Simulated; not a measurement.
**Run report: HfNH$_{3}$F$_{4}$, geometry relaxation**

- system: HfNH$_{3}$F$_{4}$
- method: RKS revPBE-D4/def2-SVP

The input holds or restrains some coordinates. It belongs to a series of runs on one base structure; here: pulled along the bonds that form and break, towards end A. Figures and captions count atoms from 1; the log counts them from 0 in places.

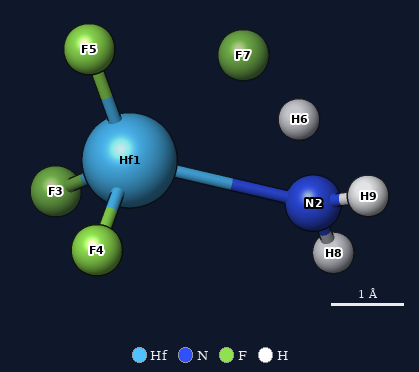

*The input geometry (ball-and-stick view, seen at a tilt; atoms are numbered from 1 in the order of the input). Sticks mark near contacts.*

Bond lengths as drawn: F–Hf 1.85 Å, Hf–N 2.67 Å and H–N 1.01 Å.

Input file
```yaml
crystal:
  periodic: [false, false, false]
  atoms:
    - { symbol: Hf, position_ang: [-0.6544, 0.1927, -1.0287] }
    - { symbol: "N", position_ang: [0.2721, -0.4439, 1.3926] }
    - { symbol: F, position_ang: [-0.0789, -1.047, -2.2701] }
    - { symbol: F, position_ang: [-2.4664, -0.1277, -0.8426] }
    - { symbol: F, position_ang: [-0.6874, 1.9111, -1.7014] }
    - { symbol: H, position_ang: [1.3007, 0.1492, 0.7779] }
    - { symbol: F, position_ang: [1.7026, 0.7045, -0.22] }
    - { symbol: H, position_ang: [0.5424, -1.3897, 1.6383] }
    - { symbol: H, position_ang: [0.0693, 0.0507, 2.254] }
basis:
  gaussian: { orbitals: def2-SVP }
hamiltonian:
  xc: revpbe
  dispersion: d4
relax:
  f_tol: 0.15
  max_steps: 25
  restrain:
    - { distance: [0, 6], at: 3.62, k: 30.0 }
    - { distance: [5, 1], at: 2.32, k: 30.0 }
    - { distance: [0, 1], at: 2.46, k: 30.0 }
    - { distance: [5, 6], at: 0.88, k: 30.0 }
```

Run on 2 threads of Intel Xeon (Sapphire Rapids), 64 GiB of memory available, shared host.

Launch command:
```bash
dft run input.yaml --threads 2 --pin off --max-ram 3072MiB --backend cpu --events-out ev --progress --plain --runs-dir out
```

The program's output
```
The last accepted step is kept in [file] (removed where the run ends without a failure and the disk answers)
Engine: dft, x86_64-unknown-linux-gnu
Functional definition: revPBE
  parameter kappa = 1.245
  parameter beta = 0.06672455060314922
  exchange = pbe_x(kappa = kappa, mu = beta*pi^2/3)
  correlation = pbe_c(beta = beta)
1252 factors; their error is unknown
mean field evaluation 1: about -13695.2976 eV, gradient 8.6e1 eV
mean field evaluation 2: about -13547.3232 eV, gradient 2.5e2 eV
mean field evaluation 4: about -13708.0539 eV, gradient 1.7e1 eV
mean field evaluation 8: about -13708.5228 eV, gradient 8.6e-2 eV
mean field evaluation 16: about -13708.4234 eV, gradient 3.2e-4 eV
mean field -13708.42344559 eV, -503.7752697222 hartree, gradient 6.8e-5 eV, S^2 0.000000; 0 other end points of the search recorded, 0 dependent functions left out
the calculation of the forces begins
reference -13708.42353867 eV, -503.7752731428 hartree; 29, 29 occupied and 88, 88 virtual orbitals, 1252 factors
relax step   1: F+E_penalty+E_count = -13708.78576099 eV  Δ(F+E_penalty+E_count) = +0.000e0 eV  max|allowed force component| = 4.358e0 eV/Å  E_restraint = 34.16217098 eV  max|allowed force component, restraints' pulls added| = 2.540e1 eV/Å  Δτ_max = 0.0000 Å  (30 SCF iters, accepted)
  distance Hf 0 - F 6 = 2.5439 Å
  distance H 5 - N 1 = 1.3370 Å
  distance Hf 0 - N 1 = 2.6695 Å
  distance H 5 - F 6 = 1.2107 Å
these checks for a lower state are left out or cut short: starts, cluster_reference, orbital_swaps, neighbouring_geometries, increment
1252 factors; their error is unknown
mean field -13707.62529954 eV, -503.7459383960 hartree, gradient 1.5e-5 eV, S^2 0.000000; 0 other end points of the search recorded, 0 dependent functions left out
[... from here on the field's lines of each further geometry are left out, up to the last ...]
relax step   2: F+E_penalty+E_count = -13707.98593454 eV  Δ(F+E_penalty+E_count) = +7.998e-1 eV  max|allowed force component| = 6.545e0 eV/Å  E_restraint = 17.92075641 eV  max|allowed force component, restraints' pulls added| = 1.921e1 eV/Å  Δτ_max = 0.1949 Å  (34 SCF iters, accepted)
relax step   3: F+E_penalty+E_count = -13707.61748644 eV  Δ(F+E_penalty+E_count) = +3.684e-1 eV  max|allowed force component| = 7.466e0 eV/Å  E_restraint = 6.38729317 eV  max|allowed force component, restraints' pulls added| = 1.326e1 eV/Å  Δτ_max = 0.1948 Å  (36 SCF iters, accepted)
relax step   4: F+E_penalty+E_count = -13707.71687564 eV  Δ(F+E_penalty+E_count) = -9.939e-2 eV  max|allowed force component| = 5.244e0 eV/Å  E_restraint = 1.49386813 eV  max|allowed force component, restraints' pulls added| = 8.849e0 eV/Å  Δτ_max = 0.1949 Å  (37 SCF iters, accepted)
relax step   5: F+E_penalty+E_count = -13708.20955639 eV  Δ(F+E_penalty+E_count) = -4.927e-1 eV  max|allowed force component| = 2.363e0 eV/Å  E_restraint = 0.14564490 eV  max|allowed force component, restraints' pulls added| = 2.363e0 eV/Å  Δτ_max = 0.1964 Å  (36 SCF iters, accepted)
relax step   6: F+E_penalty+E_count = -13708.49598616 eV  Δ(F+E_penalty+E_count) = -2.864e-1 eV  max|allowed force component| = 2.736e0 eV/Å  E_restraint = 0.19474331 eV  max|allowed force component, restraints' pulls added| = 1.472e0 eV/Å  Δτ_max = 0.1946 Å  (36 SCF iters, accepted)
relax step   7: F+E_penalty+E_count = -13708.58781640 eV  Δ(F+E_penalty+E_count) = -9.183e-2 eV  max|allowed force component| = 2.745e0 eV/Å  E_restraint = 0.15398354 eV  max|allowed force component, restraints' pulls added| = 3.634e-1 eV/Å  Δτ_max = 0.2000 Å  (36 SCF iters, accepted)
relax step   8: F+E_penalty+E_count = -13708.62686647 eV  Δ(F+E_penalty+E_count) = -3.905e-2 eV  max|allowed force component| = 2.815e0 eV/Å  E_restraint = 0.16780391 eV  max|allowed force component, restraints' pulls added| = 9.944e-2 eV/Å  Δτ_max = 0.1207 Å  (38 SCF iters, accepted)
relax step   9: F+E_penalty+E_count = -13708.58662419 eV  Δ(F+E_penalty+E_count) = +4.024e-2 eV  max|allowed force component| = 2.470e0 eV/Å  E_restraint = 0.31022176 eV  max|allowed force component, restraints' pulls added| = 3.878e0 eV/Å  Δτ_max = 0.1958 Å  (36 SCF iters, rejected (line search))
relax step  10: F+E_penalty+E_count = -13708.64217053 eV  Δ(F+E_penalty+E_count) = -1.530e-2 eV  max|allowed force component| = 2.601e0 eV/Å  E_restraint = 0.19671664 eV  max|allowed force component, restraints' pulls added| = 1.154e0 eV/Å  Δτ_max = 0.0956 Å  (31 SCF iters, rejected (line search))
relax step  11: F+E_penalty+E_count = -13708.63506865 eV  Δ(F+E_penalty+E_count) = -8.202e-3 eV  max|allowed force component| = 2.655e0 eV/Å  E_restraint = 0.17185402 eV  max|allowed force component, restraints' pulls added| = 2.582e-1 eV/Å  Δτ_max = 0.0464 Å  (30 SCF iters, accepted)
the calculation of the forces begins
reference -13708.31296624 eV, -503.7712096809 hartree; 29, 29 occupied and 88, 88 virtual orbitals, 1252 factors
relax step  12: F+E_penalty+E_count = -13708.63055601 eV  Δ(F+E_penalty+E_count) = +4.513e-3 eV  max|allowed force component| = 2.701e0 eV/Å  E_restraint = 0.16601933 eV  max|allowed force component, restraints' pulls added| = 1.659e-2 eV/Å  Δτ_max = 0.0309 Å  (31 SCF iters, accepted)
  distance Hf 0 - F 6 = 3.6127 Å
  distance H 5 - N 1 = 2.3076 Å
  distance Hf 0 - N 1 = 2.3645 Å
  distance H 5 - F 6 = 0.9217 Å
1252 factors; their error is unknown
mean field evaluation 128: about -13708.3129 eV, gradient 2.3e-4 eV
```

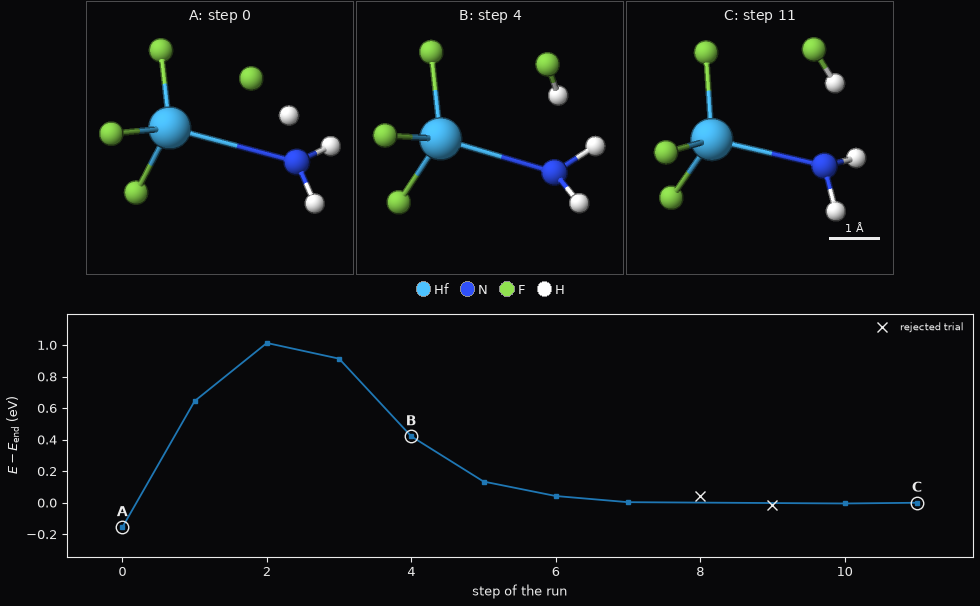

*Frames of the restrained relaxation (ball-and-stick view, seen at a tilt) above the curves, on which the letters mark them (the first geometry is step 0 here and step 1 in the log).*

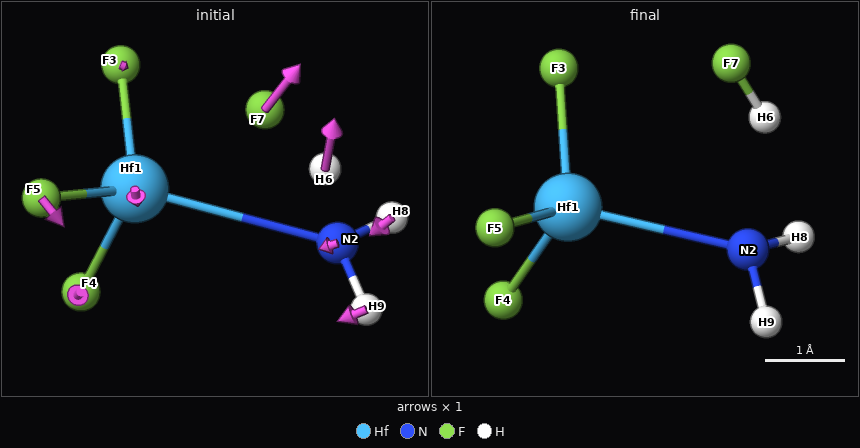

*Before (left) and after (right) the restrained relaxation, at one scale (ball-and-stick view, seen at a tilt). The pink arrows give the displacements, at true length.*

The largest moves after the best rigid fit, 0.87 Å, are those of H6 and F7. Largest moves by element: H 0.87 Å, F 0.87 Å, Hf 0.33 Å, N 0.27 Å. Among the contacts that change: Hf1–N2 2.670 → 2.365 Å, H6–F7 1.211 → 0.922 Å, Hf1–F3 1.846 → 1.915 Å, Hf1–F4 1.849 → 1.914 Å. New bonds form: H6–F7 (1.21 → 0.92 Å). Among the angles that change: N2–Hf1–F5 124.0° → 108.8°, N2–Hf1–F4 102.0° → 111.2°, Hf1–N2–H9 125.8° → 118.1°. After 11 geometry steps the energy has risen by 0.155 eV. The largest force component goes from 4.4 to 2.7 eV/Å. The line search rejected the trial steps at points 8, 9 (counted from 0) and went back. (Atoms are counted from 1 in the order of the input.)

```
mean field -13708.31286995 eV, -503.7712061424 hartree, gradient 8.4e-6 eV, S^2 0.000000; 1 other end points of the search recorded, 0 dependent functions left out
the calculation of the forces begins
reference -13708.31296624 eV, -503.7712096809 hartree; 29, 29 occupied and 88, 88 virtual orbitals, 1252 factors
Total energy: -13708.63065230 eV, -503.7828844284 hartree
Atom 0 at    -0.905456     0.039790    -0.877706 Å, force     1.370624    -0.483088     2.616968 eV/Å
Atom 1 at     0.045885    -0.395453     1.242761 Å, force    -0.819015     0.662975    -2.701063 eV/Å
Atom 2 at    -0.049348    -1.082391    -2.172268 Å, force     0.000458     0.001803    -0.003902 eV/Å
Atom 3 at    -2.765393    -0.411687    -0.909156 Å, force    -0.006953    -0.002890    -0.002765 eV/Å
Atom 4 at    -0.803200     1.920496    -1.225203 Å, force    -0.004277     0.002454    -0.001882 eV/Å
Atom 5 at     2.088348     0.408459     0.530812 Å, force    -0.978656    -0.610961     1.079397 eV/Å
Atom 6 at     2.564546     0.759669    -0.175900 Å, force     0.441407     0.433820    -1.006981 eV/Å
Atom 7 at     0.128971    -1.377813     1.537432 Å, force    -0.000183    -0.008629     0.009059 eV/Å
Atom 8 at    -0.304352     0.138830     2.049227 Å, force    -0.003404     0.004515     0.011169 eV/Å
Dipole moment:    -0.301940    -0.237501     0.468923 e Å
```

Trajectory as extended XYZ (Å, eV, eV/Å), 11 of the 12 frames kept, from step=1 to step=12
```
9
Properties=species:S:1:pos:R:3:forces:R:3 step=1 energy=-13708.78576
Hf   -0.6544    0.1927   -1.0287    4.0202  -0.2727   4.3582
N     0.2721   -0.4439    1.3926    0.6983   1.2984  -2.6213
F    -0.0789   -1.0470   -2.2701    0.4778  -1.3487  -1.5106
F    -2.4664   -0.1277   -0.8426   -2.0849  -0.4288   0.2555
F    -0.6874    1.9111   -1.7014   -0.1360   1.9231  -0.8834
H     1.3007    0.1492    0.7779   -1.3613  -0.5937   0.4054
F     1.7026    0.7045   -0.2200   -1.2198  -0.1790  -0.6301
H     0.5424   -1.3897    1.6383   -0.0505  -0.6515   0.1336
H     0.0693    0.0507    2.2540   -0.3438   0.2529   0.4928
9
Properties=species:S:1:pos:R:3:forces:R:3 step=2 energy=-13707.98594
Hf   -0.7650    0.1494   -1.0198    6.5445   0.7394   3.2325
N     0.1504   -0.4834    1.3890    0.4121   1.1642  -2.4702
F    -0.0785   -1.0554   -2.2786    0.1487  -0.7874  -0.8261
F    -2.5100   -0.1362   -0.8388   -4.9161  -0.8639   0.3002
F    -0.6898    1.9146   -1.7034   -0.1403   0.4549  -0.1787
H     1.4115    0.2203    0.6952   -0.4340   0.1344  -0.5795
F     1.8788    0.7358   -0.1427   -1.0858  -0.6250   0.5070
H     0.5388   -1.3955    1.6408   -0.1864  -0.3291  -0.0633
H     0.0639    0.0501    2.2582   -0.3427   0.1125   0.0779
9
Properties=species:S:1:pos:R:3:forces:R:3 step=3 energy=-13707.61749
Hf   -0.8503    0.1063   -0.9962    7.4655   1.1795   2.4656
N    -0.0044   -0.5307    1.3768    0.3924   0.6946  -1.3216
F    -0.0798   -1.0597   -2.2818   -0.1419  -0.3610  -0.2604
F    -2.5834   -0.1484   -0.8369   -5.8649  -0.9341   0.2420
F    -0.6915    1.9061   -1.6983   -0.2036  -0.5668   0.3325
H     1.5667    0.3064    0.6150   -0.9165  -0.6501   0.8395
F     2.0487    0.7631   -0.0635    0.2319   0.4087  -0.8600
H     0.5346   -1.3944    1.6342   -0.5645   0.4644  -0.5456
H     0.0594    0.0512    2.2507   -0.3984  -0.2351  -0.8919
9
Properties=species:S:1:pos:R:3:forces:R:3 step=4 energy=-13707.71688
Hf   -0.8941    0.0709   -0.9568    5.2437   0.8448   2.1579
N    -0.1189   -0.5597    1.3514    0.8741   0.6370  -0.8396
F    -0.0887   -1.0618   -2.2775   -0.3012  -0.0755   0.1679
F    -2.6813   -0.1636   -0.8369   -3.5842  -0.5601   0.0231
F    -0.6977    1.8793   -1.6823   -0.1946  -0.9887   0.6035
H     1.6875    0.3648    0.5740   -2.0732  -1.6133   2.1206
F     2.2287    0.7999    0.0018    1.5638   1.4022  -2.0683
H     0.5174   -1.3762    1.6103   -0.8869   0.6846  -0.8496
H     0.0471    0.0464    2.2160   -0.6416  -0.3308  -1.3155
9
Properties=species:S:1:pos:R:3:forces:R:3 step=5 energy=-13708.20956
Hf   -0.9135    0.0438   -0.9015    2.3630  -0.0865   2.1996
N    -0.1538   -0.5523    1.3021    0.7448   0.7433  -1.1711
F    -0.1168   -1.0674   -2.2471   -0.2189  -0.0571   0.2609
F    -2.7757   -0.1817   -0.8510   -1.0370  -0.2172  -0.0674
F    -0.7088    1.8237   -1.6292   -0.0525  -0.4481   0.4824
H     1.7822    0.4062    0.5552   -1.5646  -1.0878   1.3060
F     2.4122    0.8398    0.0594    1.1066   0.8798  -1.2046
H     0.4767   -1.3671    1.5528   -0.7775   0.5626  -0.7107
H    -0.0027    0.0550    2.1593   -0.5639  -0.2891  -1.0950
9
Properties=species:S:1:pos:R:3:forces:R:3 step=7 energy=-13708.58782
Hf   -0.9359    0.0140   -0.8874    1.4312  -0.4761   2.7452
N    -0.0125   -0.4510    1.2433   -0.6507   0.6356  -2.4935
F    -0.1081   -1.1429   -2.1682   -0.0421  -0.0106   0.0081
F    -2.8275   -0.2872   -0.9607    0.0303  -0.0322   0.0077
F    -0.7085    1.8702   -1.3002   -0.0372  -0.0410   0.0310
H     2.0020    0.4612    0.5706   -1.0073  -0.6423   0.9993
F     2.5019    0.8232   -0.1144    0.5075   0.4390  -0.9643
H     0.2945   -1.3995    1.5279   -0.2092   0.3634  -0.0838
H    -0.2060    0.1120    2.0891   -0.0224  -0.2358  -0.2496
9
Properties=species:S:1:pos:R:3:forces:R:3 step=8 energy=-13708.62687
Hf   -0.9105    0.0283   -0.8821    1.3323  -0.4340   2.6953
N     0.0315   -0.4058    1.2424   -0.7564   0.6542  -2.8153
F    -0.0824   -1.1274   -2.1649    0.0315   0.0069  -0.0183
F    -2.7830   -0.3624   -0.9470   -0.0076  -0.0231   0.0254
F    -0.7762    1.9054   -1.2337    0.0079   0.0008  -0.0268
H     2.0715    0.4007    0.5325   -0.9800  -0.6580   1.0464
F     2.5384    0.8144   -0.1462    0.4473   0.4853  -0.9805
H     0.1754   -1.3805    1.5311   -0.0226  -0.0753   0.0365
H    -0.2647    0.1272    2.0680   -0.0524   0.0432   0.0374
9
Properties=species:S:1:pos:R:3:forces:R:3 step=9 energy=-13708.58662 accepted=F
Hf   -0.8880    0.0544   -0.8712    1.1970  -0.6951   2.4701
N     0.0692   -0.4062    1.2365   -0.9504   0.4116  -2.3437
F    -0.0401   -1.0775   -2.1631   -0.0101   0.0472  -0.0065
F    -2.7435   -0.4313   -0.8944    0.1248   0.0324   0.0150
F    -0.8391    1.9383   -1.2155    0.0585   0.0377   0.0091
H     2.0684    0.5395    0.5698    0.6586  -0.1477  -1.2682
F     2.6240    0.6606   -0.2321   -1.2043  -0.1231   1.3345
H     0.0548   -1.4045    1.5342    0.1224   0.4129  -0.1890
H    -0.3057    0.1265    2.0360    0.0035   0.0241  -0.0212
9
Properties=species:S:1:pos:R:3:forces:R:3 step=10 energy=-13708.64217 accepted=F
Hf   -0.8975    0.0460   -0.8754    1.3041  -0.6167   2.5538
N     0.0536   -0.4119    1.2382   -0.8405   0.6766  -2.6009
F    -0.0596   -1.0974   -2.1637   -0.0029   0.0296  -0.0035
F    -2.7597   -0.3991   -0.9055    0.0301   0.0006   0.0094
F    -0.8090    1.9238   -1.2399    0.0335   0.0361   0.0085
H     2.0738    0.4714    0.5530   -0.4692  -0.3197   0.3389
F     2.5828    0.7409   -0.1885   -0.0702   0.0931  -0.2732
H     0.1040   -1.3983    1.5353    0.0378   0.0699  -0.0561
H    -0.2885    0.1244    2.0466   -0.0226   0.0306   0.0231
9
Properties=species:S:1:pos:R:3:forces:R:3 step=11 energy=-13708.63507
Hf   -0.9054    0.0371   -0.8777    1.3426  -0.5102   2.6012
N     0.0464   -0.4038    1.2411   -0.8239   0.6594  -2.6552
F    -0.0677   -1.1064   -2.1659    0.0061   0.0179  -0.0006
F    -2.7724   -0.3862   -0.9192    0.0156  -0.0042   0.0139
F    -0.7881    1.9149   -1.2348    0.0056   0.0066  -0.0040
H     2.0822    0.4243    0.5389   -0.8650  -0.5393   0.9049
F     2.5584    0.7802   -0.1705    0.3265   0.3509  -0.8373
H     0.1437   -1.3861    1.5341   -0.0060   0.0209  -0.0111
H    -0.2973    0.1258    2.0541   -0.0016  -0.0021  -0.0117
9
Properties=species:S:1:pos:R:3:forces:R:3 step=12 energy=-13708.63056
Hf   -0.9055    0.0398   -0.8777    1.3706  -0.4831   2.6170
N     0.0459   -0.3955    1.2428   -0.8190   0.6630  -2.7011
F    -0.0493   -1.0824   -2.1723    0.0005   0.0018  -0.0039
F    -2.7654   -0.4117   -0.9092   -0.0070  -0.0029  -0.0028
F    -0.8032    1.9205   -1.2252   -0.0043   0.0025  -0.0019
H     2.0883    0.4085    0.5308   -0.9787  -0.6110   1.0794
F     2.5645    0.7597   -0.1759    0.4414   0.4338  -1.0070
H     0.1290   -1.3778    1.5374   -0.0002  -0.0086   0.0091
H    -0.3044    0.1388    2.0492   -0.0034   0.0045   0.0112
```

Summary

| quantity | value |
| --- | --- |
| outcome | converged under the restraints of the input |
| total energy | −13708.6307 eV |
| mean-field energy | −13708.3130 eV |
| largest force (length of the vector) at the end, held atoms and coordinates included | 2.993 eV/Å |
| wall time | 30 s (CPU time 57 s) |
| peak memory | 0.18 GiB |
